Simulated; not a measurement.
**One shape, several levels: singlet CClF**

Wanted: a comparison of 3 runs (B3LYP/STO-3G, PBE/STO-3G, wB97X/STO-3G) of singlet CClF. 

The results are computed with an electronic-structure code.

55 further runs of the same task are left out: 10 that didn't finish, 45 set aside as unsound or not needed.

### Step 1. The molecule

The species is CClF (3 atoms), meant as a singlet with charge 0. As SMILES of the parent species, `F[C]Cl`. Geometry: relaxed at GFN2-xTB. That shape belongs to the parent species and isn't relaxed for this state.

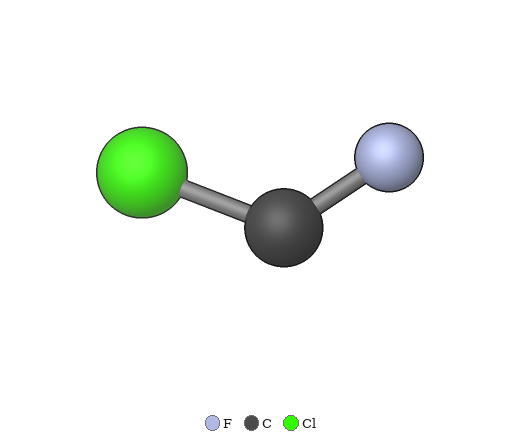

The structure, seen from a chosen angle (fluorine light blue, carbon dark grey, chlorine green).

### Step 2. A single-point energy at B3LYP/STO-3G (run 1)

run.yaml reads:

```yaml
crystal:
  periodic: [false, false, false]
  atoms:
    - {symbol: F, position_ang: [-0.998630, 0.639490, -0.473520]}
    - {symbol: C, position_ang: [-0.216580, -0.392190, -0.160770]}
    - {symbol: Cl, position_ang: [1.215200, -0.247300, 0.634290]}
basis:
  gaussian:
    orbitals: STO-3G
hamiltonian:
  xc: {name: B3LYP}
accuracy: high
```

Run with:

```bash
$ dft run run.yaml --threads 1 --pin off --max-ram 2610MiB --events-out events.jsonl --progress --plain --runs-dir runs
```

What it wrote:

```text
Warning: RAYON_NUM_THREADS=1 ignored (pool sized by the plan → 1); use --threads N
Functional definition: B3LYP
  name "B3LYP"
  parameter a0 = 0.2
  parameter ax = 0.72
  parameter ac = 0.81
  exchange = (1 - a0 - ax)*slater_x + ax*b88_x + a0*exact_x
  correlation = (1 - ac)*vwn_rpa_c + ac*lyp_c
326 factors; integrals over basis functions are off by at most 4.3e-8 eV
mean field evaluation 1: about -16082.9632 eV, gradient 1.2e1 eV
mean field evaluation 2: about -16082.8414 eV, gradient 1.4e1 eV
mean field evaluation 4: about -16083.5905 eV, gradient 4.3e-1 eV
mean field evaluation 8: about -16083.5853 eV, gradient 4.1e-3 eV
mean field evaluation 16: about -16083.5853 eV, gradient 4.4e-8 eV
mean field -16083.58527402 eV, -591.0608569744 hartree, gradient 3.8e-8 eV, S^2 0.000000; 0 other end points of the search recorded, 0 dependent functions left out
reference -16083.58529313 eV, -591.0608576767 hartree; 16, 16 occupied and 3, 3 virtual orbitals, 326 factors
Total energy: -16083.58529313 eV, -591.0608576767 hartree
```

Wall time 0.54 s (1 thread of Intel Xeon Platinum 8488C (Sapphire Rapids), shared host).

### Step 3. A single-point energy at PBE/STO-3G (run 2)

job.yaml reads:

```yaml
crystal:
  periodic: [false, false, false]
  atoms:
    - {symbol: F, position_ang: [-0.998630, 0.639490, -0.473520]}
    - {symbol: C, position_ang: [-0.216580, -0.392190, -0.160770]}
    - {symbol: Cl, position_ang: [1.215200, -0.247300, 0.634290]}
basis:
  gaussian:
    orbitals: STO-3G
magnetization:
  spin_polarized: false
hamiltonian:
  xc: {name: PBE}
accuracy: high
```

Run with:

```bash
$ dft run job.yaml --threads 1 --pin off --max-ram 2610MiB --events-out events.jsonl --progress --plain --runs-dir runs
```

What it wrote:

```text
Warning: RAYON_NUM_THREADS=1 ignored (pool sized by the plan → 1); use --threads N
Functional definition: PBE
  name "PBE"
  parameter kappa = 0.804
  parameter beta = 0.06672455060314922
  exchange = pbe_x(kappa = kappa, mu = beta*pi^2/3)
  correlation = pbe_c(beta = beta)
326 factors; integrals over basis functions are off by at most 4.3e-8 eV
mean field evaluation 1: about -16073.6633 eV, gradient 1.7e1 eV
mean field evaluation 2: about -16071.1860 eV, gradient 3.0e1 eV
mean field evaluation 4: about -16074.7993 eV, gradient 1.4e0 eV
mean field evaluation 8: about -16074.7736 eV, gradient 6.0e-3 eV
mean field evaluation 16: about -16074.7736 eV, gradient 1.1e-8 eV
mean field -16074.77360349 eV, -590.7370340555 hartree, gradient 3.3e-8 eV, S^2 0.000000; 0 other end points of the search recorded, 0 dependent functions left out
reference -16074.77360456 eV, -590.7370340947 hartree; 16, 16 occupied and 3, 3 virtual orbitals, 326 factors
Total energy: -16074.77360456 eV, -590.7370340947 hartree
```

Wall time 0.54 s (1 thread of Intel Xeon Platinum 8488C (Sapphire Rapids), shared host).

### Step 4. A single-point energy at wB97X/STO-3G (run 3)

molecule.yaml reads:

```yaml
crystal:
  periodic: [false, false, false]
  atoms:
    - {symbol: F, position_ang: [-0.998630, 0.639490, -0.473520]}
    - {symbol: C, position_ang: [-0.216580, -0.392190, -0.160770]}
    - {symbol: Cl, position_ang: [1.215200, -0.247300, 0.634290]}
basis:
  gaussian: {orbitals: STO-3G}
total_charge: 0
hamiltonian: {xc: {name: wB97X}}
accuracy: high
```

Run with:

```bash
$ dft run molecule.yaml --threads 1 --pin off --max-ram 2610MiB --events-out events.jsonl --progress --plain --runs-dir runs
```

What it wrote, shortened:

```text
Warning: RAYON_NUM_THREADS=1 ignored (pool sized by the plan → 1); use --threads N
Functional definition: wB97X
  name "wB97X"
[...]
      + exact_x_lr(omega)
[...]
      + integral(e_c_pw_opposite_spin*poly(b97_u_opposite, 1, cos1, cos2, cos3, cos4))
326 factors; integrals over basis functions are off by at most 4.3e-8 eV
123 factors; integrals over basis functions are off by at most 8.5e-10 eV
[...]
mean field -16083.79755303 eV, -591.0686580844 hartree, gradient 4.6e-8 eV, S^2 0.000000; 0 other end points of the search recorded, 0 dependent functions left out
reference -16083.79755215 eV, -591.0686580519 hartree; 16, 16 occupied and 3, 3 virtual orbitals, 326 factors
Total energy: -16083.79755215 eV, -591.0686580519 hartree
```

Run time: 2.1 s. Hardware: 1 thread of Intel Xeon Platinum 8488C (Sapphire Rapids), shared host; peak memory 0.23 GiB.

### Step 5. All runs side by side

```tsv
run	level	energy (Eh)	wall time
1	B3LYP/STO-3G	-591.060858	0.54 s
2	PBE/STO-3G	-590.737034	0.54 s
3	wB97X/STO-3G	-591.068658	2.1 s
```

### Step 6. Summary of results

| quantity | value |
| --- | --- |
| run 3: total energy | -591.06866 Eh |

What this shows: Totals of different functionals can't be ranked against each other. In runs 1, 2, 3 the basis is minimal, so the values are rough. All runs together took 3.1 s, the longest 2.1 s.
